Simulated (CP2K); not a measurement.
# NEXAFS of acetaldehyde from linear-response TDDFT, part 2 of 2

Wanted: line positions and strengths at the O K and C K edges of acetaldehyde.

CP2K 2026.2; core excitations of acetaldehyde by linear-response TDDFT with core-valence separation.

So far. Step 4 (GW2X correction, O K edge): Against PBEh(45%) in aug-cc-pVTZ, the leading line moves by +3.23 eV, to 529.23 eV. Step 6 (GW2X correction, C K edge): Against PBEh(45%) in aug-cc-pVTZ, the leading lines move by +5.27 eV (C1, to 289.72) and +5.65 eV (C2, to 286.98).

**7. Another functional, O K edge**

Level of this step: core excitations by linear-response TDDFT with core-valence separation, all-electron GAPW, PBE (CP2K).

Changed: functional from PBEh(45%) to PBE.

Input file run.inp:

```
&GLOBAL
  PROJECT mol
  RUN_TYPE ENERGY
  PRINT_LEVEL LOW
  PREFERRED_DIAG_LIBRARY SCALAPACK
&END GLOBAL
&FORCE_EVAL
  &DFT
    BASIS_SET_FILE_NAME EMSL_BASIS_SETS
    POTENTIAL_FILE_NAME POTENTIAL
    AUTO_BASIS RI_XAS MEDIUM
    CHARGE 0
    &MGRID
      CUTOFF 300
      REL_CUTOFF 50
      NGRIDS 5
    &END MGRID
    &QS
      METHOD GAPW
    &END QS
    &POISSON
      PERIODIC NONE
      PSOLVER WAVELET
    &END POISSON
    &SCF
      SCF_GUESS ATOMIC
      EPS_SCF 1.0E-07
      MAX_SCF 60
    &END SCF
    &XC
      &XC_FUNCTIONAL
        &PBE
        &END PBE
      &END XC_FUNCTIONAL
    &END XC
    &XAS_TDP
      &DONOR_STATES
        DEFINE_EXCITED BY_INDEX
        ATOM_LIST 3
        STATE_TYPES 1s
        N_SEARCH 3
        LOCALIZE
      &END DONOR_STATES
      TAMM_DANCOFF T
      N_EXCITED 30
      GRID O 150 200
      &KERNEL
        RI_REGION 3
        &XC_FUNCTIONAL
          &PBE
          &END PBE
        &END XC_FUNCTIONAL
      &END KERNEL
    &END XAS_TDP
    &LOCALIZE
    &END LOCALIZE
  &END DFT
  &SUBSYS
    &CELL
      ABC 11 11 11
      PERIODIC NONE
    &END CELL
    &TOPOLOGY
      &CENTER_COORDINATES
      &END CENTER_COORDINATES
    &END TOPOLOGY
    &COORD
      C    -0.624165   -0.033161   -0.181071
      C     0.820344    0.019586    0.228484
      O     1.623480   -0.883918    0.054982
      H    -0.843383    0.797210   -0.870572
      H    -1.263311    0.121831    0.702362
      H    -0.860974   -0.991532   -0.655322
      H     1.148008    0.969984    0.721136
    &END COORD
    &KIND C
      BASIS_SET aug-cc-pVTZ
      POTENTIAL ALL
    &END KIND
    &KIND O
      BASIS_SET aug-cc-pVTZ
      POTENTIAL ALL
    &END KIND
    &KIND H
      BASIS_SET aug-cc-pVTZ
      POTENTIAL ALL
    &END KIND
  &END SUBSYS
&END FORCE_EVAL
```

Launch:

```bash
OMP_NUM_THREADS=2 cp2k.psmp -i run.inp -o run.out
```

Numbers of over 12 decimals in the logs are rounded to 6 here.

The log of the run:

```text
 [... SCF ...]
 Total energy:                                              -153.703714
 [...]
  # Start of calculations for donor state of type 1s for atom   3 of kind O
    The following localized MO(s) have been associated with the donor state(s)
    based on the overlap with the components of a minimal STO basis:
                                             Spin   MO index     overlap(sum)
                                                1          1          1.00167
    The next best overlap for spin 1 is 0.00000 for MO with index    1
    Mulliken population analysis retricted to the associated MO(s) yields:
                                                  Spin  MO index     charge
                                                     1         1      1.002
    Calculations done:
    First singlet XAS excitation energy (eV):                508.772397
  !===========================================================================!
  !     End of TDDFPT driven X-rays absorption spectroscopy calculations      !
  !===========================================================================!
 ENERGY| Total FORCE_EVAL ( QS ) energy [hartree]           -153.703714
```

The job ended after 23 s (2 threads of Arm Neoverse V1, shared host; peak memory 1.1 GiB).

Against PBEh(45%) in aug-cc-pVTZ, the leading line moves by -17.23 eV, to 508.77 eV; the strength of O3's goes from 0.0481 to 0.0301. The next line of O3 over the strength cut lies 6.21 eV higher, against 6.64.

**8. Another functional, C K edge**

Changed: functional from PBEh(45%) to PBEh(60%).

Input file run.inp:

```
&GLOBAL
  PROJECT mol
  RUN_TYPE ENERGY
  PRINT_LEVEL LOW
  PREFERRED_DIAG_LIBRARY SCALAPACK
&END GLOBAL
&FORCE_EVAL
  &DFT
    BASIS_SET_FILE_NAME EMSL_BASIS_SETS
    POTENTIAL_FILE_NAME POTENTIAL
    AUTO_BASIS RI_XAS MEDIUM
    CHARGE 0
    &MGRID
      CUTOFF 300
      REL_CUTOFF 50
      NGRIDS 5
    &END MGRID
    &QS
      METHOD GAPW
    &END QS
    &POISSON
      PERIODIC NONE
      PSOLVER WAVELET
    &END POISSON
    &SCF
      SCF_GUESS ATOMIC
      EPS_SCF 1.0E-07
      MAX_SCF 60
    &END SCF
    &XC
      &XC_FUNCTIONAL
        &HYB_GGA_XC_PBEH
          _BETA 0.60
        &END HYB_GGA_XC_PBEH
      &END XC_FUNCTIONAL
      &HF
        FRACTION 0.6
        &MEMORY
          MAX_MEMORY 3000
        &END MEMORY
      &END HF
    &END XC
    &XAS_TDP
      &DONOR_STATES
        DEFINE_EXCITED BY_INDEX
        ATOM_LIST 1 2
        STATE_TYPES 1s 1s
        N_SEARCH 3
        LOCALIZE
      &END DONOR_STATES
      TAMM_DANCOFF T
      N_EXCITED 30
      GRID C 150 200
      &KERNEL
        RI_REGION 3
        &XC_FUNCTIONAL
          &HYB_GGA_XC_PBEH
            _BETA 0.60
          &END HYB_GGA_XC_PBEH
        &END XC_FUNCTIONAL
        &EXACT_EXCHANGE
          FRACTION 0.6
        &END EXACT_EXCHANGE
      &END KERNEL
    &END XAS_TDP
    &LOCALIZE
    &END LOCALIZE
  &END DFT
  &SUBSYS
    &CELL
      ABC 11 11 11
      PERIODIC NONE
    &END CELL
    &TOPOLOGY
      &CENTER_COORDINATES
      &END CENTER_COORDINATES
    &END TOPOLOGY
    &COORD
      C    -0.624165   -0.033161   -0.181071
      C     0.820344    0.019586    0.228484
      O     1.623480   -0.883918    0.054982
      H    -0.843383    0.797210   -0.870572
      H    -1.263311    0.121831    0.702362
      H    -0.860974   -0.991532   -0.655322
      H     1.148008    0.969984    0.721136
    &END COORD
    &KIND C
      BASIS_SET aug-cc-pVTZ
      POTENTIAL ALL
    &END KIND
    &KIND O
      BASIS_SET aug-cc-pVTZ
      POTENTIAL ALL
    &END KIND
    &KIND H
      BASIS_SET aug-cc-pVTZ
      POTENTIAL ALL
    &END KIND
  &END SUBSYS
&END FORCE_EVAL
```

The log of the run:

```text
 [... SCF ...]
 Total energy:                                              -153.725794
 [...]
  # Start of calculations for donor state of type 1s for atom   1 of kind C
    The following localized MO(s) have been associated with the donor state(s)
    based on the overlap with the components of a minimal STO basis:
                                             Spin   MO index     overlap(sum)
                                                1          3          1.00068
[...]
Mulliken population analysis retricted to the associated MO(s) yields:
                                                  Spin  MO index     charge
                                                     1         2      1.007
    Calculations done:
    First singlet XAS excitation energy (eV):                284.911816
  !===========================================================================!
  !     End of TDDFPT driven X-rays absorption spectroscopy calculations      !
  !===========================================================================!
 ENERGY| Total FORCE_EVAL ( QS ) energy [hartree]           -153.725794
```

Elapsed: 78 s, on 2 threads; peak memory 2.8 GiB; 2.4 min of CPU time.

Against PBEh(45%) in aug-cc-pVTZ, the leading line moves by +3.58 eV, to 284.91 eV; the strength of C2's goes from 0.0721 to 0.0825. For C1 the rule picks another line of the list in the two runs, so no shift is given. The next line of C2 over the strength cut lies 5.97 eV higher, against 4.87.

**9. Another basis, O K edge**

Changed: basis from aug-cc-pVTZ to 6-31G*.

Input file run.inp:

```
&GLOBAL
  PROJECT mol
  RUN_TYPE ENERGY
  PRINT_LEVEL LOW
  PREFERRED_DIAG_LIBRARY SCALAPACK
&END GLOBAL
&FORCE_EVAL
  &DFT
    BASIS_SET_FILE_NAME EMSL_BASIS_SETS
    POTENTIAL_FILE_NAME POTENTIAL
    AUTO_BASIS RI_XAS MEDIUM
    CHARGE 0
    &MGRID
      CUTOFF 300
      REL_CUTOFF 50
      NGRIDS 5
    &END MGRID
    &QS
      METHOD GAPW
    &END QS
    &POISSON
      PERIODIC NONE
      PSOLVER WAVELET
    &END POISSON
    &SCF
      SCF_GUESS ATOMIC
      EPS_SCF 1.0E-07
      MAX_SCF 60
    &END SCF
    &XC
      &XC_FUNCTIONAL
        &HYB_GGA_XC_PBEH
          _BETA 0.45
        &END HYB_GGA_XC_PBEH
      &END XC_FUNCTIONAL
      &HF
        FRACTION 0.45
        &MEMORY
          MAX_MEMORY 3000
        &END MEMORY
      &END HF
    &END XC
    &XAS_TDP
      &DONOR_STATES
        DEFINE_EXCITED BY_INDEX
        ATOM_LIST 3
        STATE_TYPES 1s
        N_SEARCH 3
        LOCALIZE
      &END DONOR_STATES
      TAMM_DANCOFF T
      N_EXCITED 30
      GRID O 150 200
      &KERNEL
        RI_REGION 3
        &XC_FUNCTIONAL
          &HYB_GGA_XC_PBEH
            _BETA 0.45
          &END HYB_GGA_XC_PBEH
        &END XC_FUNCTIONAL
        &EXACT_EXCHANGE
          FRACTION 0.45
        &END EXACT_EXCHANGE
      &END KERNEL
    &END XAS_TDP
    &LOCALIZE
    &END LOCALIZE
  &END DFT
  &SUBSYS
    &CELL
      ABC 11 11 11
      PERIODIC NONE
    &END CELL
    &TOPOLOGY
      &CENTER_COORDINATES
      &END CENTER_COORDINATES
    &END TOPOLOGY
    &COORD
      C    -0.624165   -0.033161   -0.181071
      C     0.820344    0.019586    0.228484
      O     1.623480   -0.883918    0.054982
      H    -0.843383    0.797210   -0.870572
      H    -1.263311    0.121831    0.702362
      H    -0.860974   -0.991532   -0.655322
      H     1.148008    0.969984    0.721136
    &END COORD
    &KIND C
      BASIS_SET 6-31G*
      POTENTIAL ALL
    &END KIND
    &KIND O
      BASIS_SET 6-31G*
      POTENTIAL ALL
    &END KIND
    &KIND H
      BASIS_SET 6-31G*
      POTENTIAL ALL
    &END KIND
  &END SUBSYS
&END FORCE_EVAL
```

The log of the run:

```text
 [... SCF ...]
 Total energy:                                              -153.655388
 [...]
  # Start of calculations for donor state of type 1s for atom   3 of kind O
    The following localized MO(s) have been associated with the donor state(s)
    based on the overlap with the components of a minimal STO basis:
                                             Spin   MO index     overlap(sum)
                                                1          1          0.99860
    The next best overlap for spin 1 is 0.00000 for MO with index    1
    Mulliken population analysis retricted to the associated MO(s) yields:
                                                  Spin  MO index     charge
                                                     1         1      0.999
    Calculations done:
    First singlet XAS excitation energy (eV):                526.355567
  !===========================================================================!
  !     End of TDDFPT driven X-rays absorption spectroscopy calculations      !
  !===========================================================================!
 ENERGY| Total FORCE_EVAL ( QS ) energy [hartree]           -153.655388
```

Elapsed: 19 s, on 2 threads; peak memory 0.95 GiB.

Against PBEh(45%) in aug-cc-pVTZ, the leading line moves by +0.36 eV, to 526.36 eV. The next line of O3 over the strength cut lies 7.91 eV higher, against 6.64.

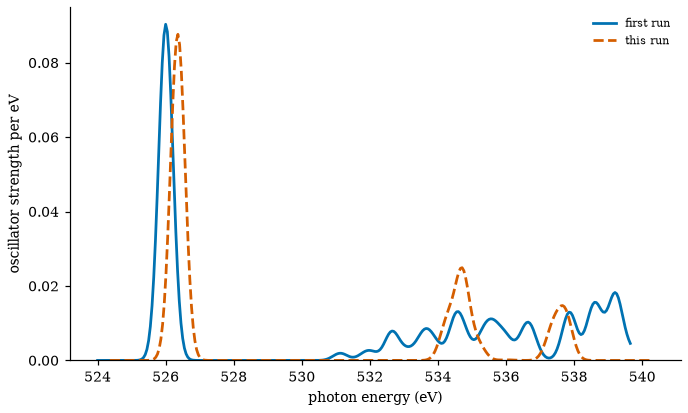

This run beside the first.

**10. Another basis, C K edge**

Changed: basis from aug-cc-pVTZ to aug-pc-1.

Input file run.inp:

```
&GLOBAL
  PROJECT mol
  RUN_TYPE ENERGY
  PRINT_LEVEL LOW
  PREFERRED_DIAG_LIBRARY SCALAPACK
&END GLOBAL
&FORCE_EVAL
  &DFT
    BASIS_SET_FILE_NAME EMSL_BASIS_SETS
    POTENTIAL_FILE_NAME POTENTIAL
    AUTO_BASIS RI_XAS MEDIUM
    CHARGE 0
    &MGRID
      CUTOFF 300
      REL_CUTOFF 50
      NGRIDS 5
    &END MGRID
    &QS
      METHOD GAPW
    &END QS
    &POISSON
      PERIODIC NONE
      PSOLVER WAVELET
    &END POISSON
    &SCF
      SCF_GUESS ATOMIC
      EPS_SCF 1.0E-07
      MAX_SCF 60
    &END SCF
    &XC
      &XC_FUNCTIONAL
        &HYB_GGA_XC_PBEH
          _BETA 0.45
        &END HYB_GGA_XC_PBEH
      &END XC_FUNCTIONAL
      &HF
        FRACTION 0.45
        &MEMORY
          MAX_MEMORY 3000
        &END MEMORY
      &END HF
    &END XC
    &XAS_TDP
      &DONOR_STATES
        DEFINE_EXCITED BY_INDEX
        ATOM_LIST 1 2
        STATE_TYPES 1s 1s
        N_SEARCH 3
        LOCALIZE
      &END DONOR_STATES
      TAMM_DANCOFF T
      N_EXCITED 30
      GRID C 150 200
      &KERNEL
        RI_REGION 3
        &XC_FUNCTIONAL
          &HYB_GGA_XC_PBEH
            _BETA 0.45
          &END HYB_GGA_XC_PBEH
        &END XC_FUNCTIONAL
        &EXACT_EXCHANGE
          FRACTION 0.45
        &END EXACT_EXCHANGE
      &END KERNEL
    &END XAS_TDP
    &LOCALIZE
    &END LOCALIZE
  &END DFT
  &SUBSYS
    &CELL
      ABC 11 11 11
      PERIODIC NONE
    &END CELL
    &TOPOLOGY
      &CENTER_COORDINATES
      &END CENTER_COORDINATES
    &END TOPOLOGY
    &COORD
      C    -0.624165   -0.033161   -0.181071
      C     0.820344    0.019586    0.228484
      O     1.623480   -0.883918    0.054982
      H    -0.843383    0.797210   -0.870572
      H    -1.263311    0.121831    0.702362
      H    -0.860974   -0.991532   -0.655322
      H     1.148008    0.969984    0.721136
    &END COORD
    &KIND C
      BASIS_SET aug-pc-1
      POTENTIAL ALL
    &END KIND
    &KIND O
      BASIS_SET aug-pc-1
      POTENTIAL ALL
    &END KIND
    &KIND H
      BASIS_SET aug-pc-1
      POTENTIAL ALL
    &END KIND
  &END SUBSYS
&END FORCE_EVAL
```

The log of the run:

```text
 [... SCF ...]
 Total energy:                                              -153.638846
 [...]
  # Start of calculations for donor state of type 1s for atom   1 of kind C
    The following localized MO(s) have been associated with the donor state(s)
    based on the overlap with the components of a minimal STO basis:
                                             Spin   MO index     overlap(sum)
                                                1          3          0.99537
[...]
Mulliken population analysis retricted to the associated MO(s) yields:
                                                  Spin  MO index     charge
                                                     1         2      0.996
    Calculations done:
    First singlet XAS excitation energy (eV):                281.392326
  !===========================================================================!
  !     End of TDDFPT driven X-rays absorption spectroscopy calculations      !
  !===========================================================================!
 ENERGY| Total FORCE_EVAL ( QS ) energy [hartree]           -153.638846
```

It took 33 s on 2 threads; peak memory 1.1 GiB.

Against PBEh(45%) in aug-cc-pVTZ, the leading lines move by -0.03 eV (C1, to 284.42) and +0.06 eV (C2, to 281.39).

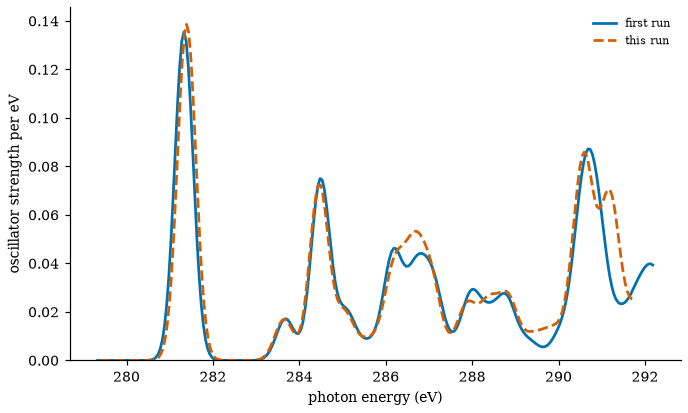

This run beside the first.

**11. Another basis, O K edge**

Changed: basis from aug-cc-pVTZ to aug-cc-pVDZ.

Input file run.inp:

```
&GLOBAL
  PROJECT mol
  RUN_TYPE ENERGY
  PRINT_LEVEL LOW
  PREFERRED_DIAG_LIBRARY SCALAPACK
&END GLOBAL
&FORCE_EVAL
  &DFT
    BASIS_SET_FILE_NAME EMSL_BASIS_SETS
    POTENTIAL_FILE_NAME POTENTIAL
    AUTO_BASIS RI_XAS MEDIUM
    CHARGE 0
    &MGRID
      CUTOFF 300
      REL_CUTOFF 50
      NGRIDS 5
    &END MGRID
    &QS
      METHOD GAPW
    &END QS
    &POISSON
      PERIODIC NONE
      PSOLVER WAVELET
    &END POISSON
    &SCF
      SCF_GUESS ATOMIC
      EPS_SCF 1.0E-07
      MAX_SCF 60
    &END SCF
    &XC
      &XC_FUNCTIONAL
        &HYB_GGA_XC_PBEH
          _BETA 0.45
        &END HYB_GGA_XC_PBEH
      &END XC_FUNCTIONAL
      &HF
        FRACTION 0.45
        &MEMORY
          MAX_MEMORY 3000
        &END MEMORY
      &END HF
    &END XC
    &XAS_TDP
      &DONOR_STATES
        DEFINE_EXCITED BY_INDEX
        ATOM_LIST 3
        STATE_TYPES 1s
        N_SEARCH 3
        LOCALIZE
      &END DONOR_STATES
      TAMM_DANCOFF T
      N_EXCITED 30
      GRID O 150 200
      &KERNEL
        RI_REGION 3
        &XC_FUNCTIONAL
          &HYB_GGA_XC_PBEH
            _BETA 0.45
          &END HYB_GGA_XC_PBEH
        &END XC_FUNCTIONAL
        &EXACT_EXCHANGE
          FRACTION 0.45
        &END EXACT_EXCHANGE
      &END KERNEL
    &END XAS_TDP
    &LOCALIZE
    &END LOCALIZE
  &END DFT
  &SUBSYS
    &CELL
      ABC 11 11 11
      PERIODIC NONE
    &END CELL
    &TOPOLOGY
      &CENTER_COORDINATES
      &END CENTER_COORDINATES
    &END TOPOLOGY
    &COORD
      C    -0.624165   -0.033161   -0.181071
      C     0.820344    0.019586    0.228484
      O     1.623480   -0.883918    0.054982
      H    -0.843383    0.797210   -0.870572
      H    -1.263311    0.121831    0.702362
      H    -0.860974   -0.991532   -0.655322
      H     1.148008    0.969984    0.721136
    &END COORD
    &KIND C
      BASIS_SET aug-cc-pVDZ
      POTENTIAL ALL
    &END KIND
    &KIND O
      BASIS_SET aug-cc-pVDZ
      POTENTIAL ALL
    &END KIND
    &KIND H
      BASIS_SET aug-cc-pVDZ
      POTENTIAL ALL
    &END KIND
  &END SUBSYS
&END FORCE_EVAL
```

The log of the run:

```text
 [... SCF ...]
 Total energy:                                              -153.681469
 [...]
  # Start of calculations for donor state of type 1s for atom   3 of kind O
    The following localized MO(s) have been associated with the donor state(s)
    based on the overlap with the components of a minimal STO basis:
                                             Spin   MO index     overlap(sum)
                                                1          1          0.99645
    The next best overlap for spin 1 is 0.00000 for MO with index    1
    Mulliken population analysis retricted to the associated MO(s) yields:
                                                  Spin  MO index     charge
                                                     1         1      0.997
    Calculations done:
    First singlet XAS excitation energy (eV):                526.398635
  !===========================================================================!
  !     End of TDDFPT driven X-rays absorption spectroscopy calculations      !
  !===========================================================================!
 ENERGY| Total FORCE_EVAL ( QS ) energy [hartree]           -153.681469
```

Run time: 28 s. Hardware: 2 threads; peak memory 1.1 GiB.

Against PBEh(45%) in aug-cc-pVTZ, the leading line moves by +0.40 eV, to 526.40 eV. The next line of O3 over the strength cut lies 6.71 eV higher, against 6.64.

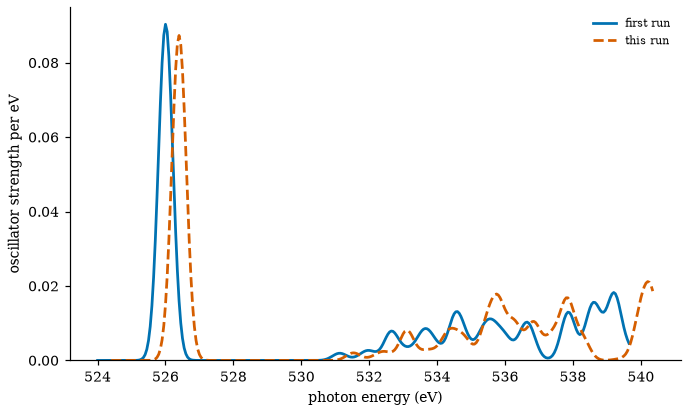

This run beside the first.

**12. The O K edge level by level**

```tsv
level	exact exchange (%)	O3 (eV)
PBE	0	508.77
PBEh(45%)	45	526.00
PBEh(45%) + GW2X	45	529.23
```

Leading lines.

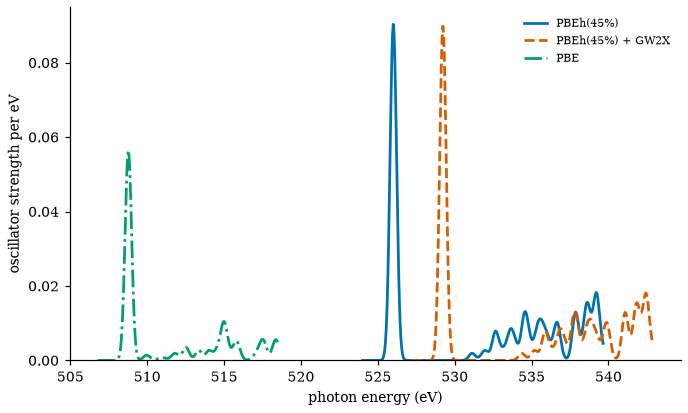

The spectrum at each level.

**13. The C K edge level by level**

```tsv
level	exact exchange (%)	C1 (eV)	C2 (eV)
PBEh(45%)	45	284.45*	281.33
PBEh(60%)	60	288.34	284.91
PBEh(45%) + GW2X	45	289.72*	286.98
```

Leading lines; a star marks one with a weaker line over the strength cut below it.

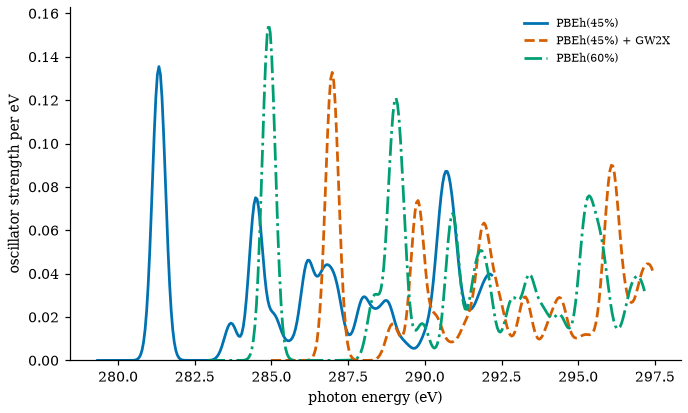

The spectrum at each level.

**14. What came out**

* O 1s ionisation energy, PBEh(45%) + GW2X: O3 536.01 eV
* C 1s ionisation energy, PBEh(45%) + GW2X: C1 291.37 and C2 294.12 eV
* O K edge, leading lines, PBEh(45%) + GW2X: O3 529.23 eV
* C K edge, leading lines, PBEh(45%) + GW2X: C1 289.72 eV and C2 286.98 eV

At the O K edge the leading line of O3 moves from 508.8 eV (PBE) to 526.0 eV (PBEh(45%)); with GW2X it lies at 529.2 eV (PBEh(45%)). At PBEh(45%) + GW2X the leading lines run from C2 (bonded to C, O and H) to C1 (bonded to C and 3 H) over 2.74 eV. Lines are vertical, at one geometry, with no vibrational structure. GW2X ionisation energies and lines can be off by 1 to 2 eV either way, and a good line position may hide errors that cancel. These values hold no scalar relativity, about 0.4 eV for O 1s. Rydberg lines, and the discretised continuum above threshold, depend on the basis and the box.

[Banner, clock and machine lines of the logs are left out without a mark of their own.]

[Logs are printed without paths, hosts, clocks, repeated set-up lines and the standing remarks that a program may print on its own settings, such as how far it seeks lower states.]

[Hosts, paths, dates, database ids (printed as entryN), source tags and the programs' standing remarks are cut or masked in the printed files.]
